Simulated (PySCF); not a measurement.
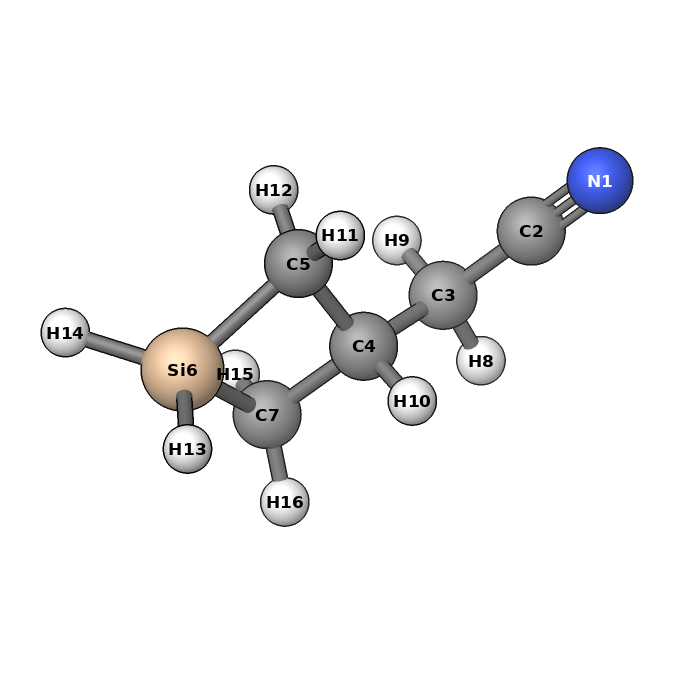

The computed structure is the end point of a PBE0-D3(BJ)/def2-SVP optimisation. No frequency run is at hand to confirm it as a minimum. Method: B3LYP/pcJ-1 indirect spin-spin coupling, non-relativistic, gas phase (PySCF 2.14.0). Isotopes: 13C, 1H, 15N, 29Si.

Give the spin–spin coupling constants of these pairs, with the number of bonds between them: Si6/H14, Si6/C7, C4/Si6, Si6/H12, Si6/H15, Si6/H11, N1/H9, Si6/H10.

```csv
pair,bonds apart,J (Hz)
"Si6, H14",1,−218.1
"Si6, C7",1,−41.5
"C4, Si6",2,13.0
"Si6, H12",2,7.0
"Si6, H15",2,7.1
"Si6, H11",2,5.0
"N1, H9",3,−1.6
"Si6, H10",3,−2.1
```

The B3LYP/pcJ-1 indirect spin-spin coupling run behind this took 91 s of wall time on one thread of Intel Xeon Platinum 8259CL. Shared host.
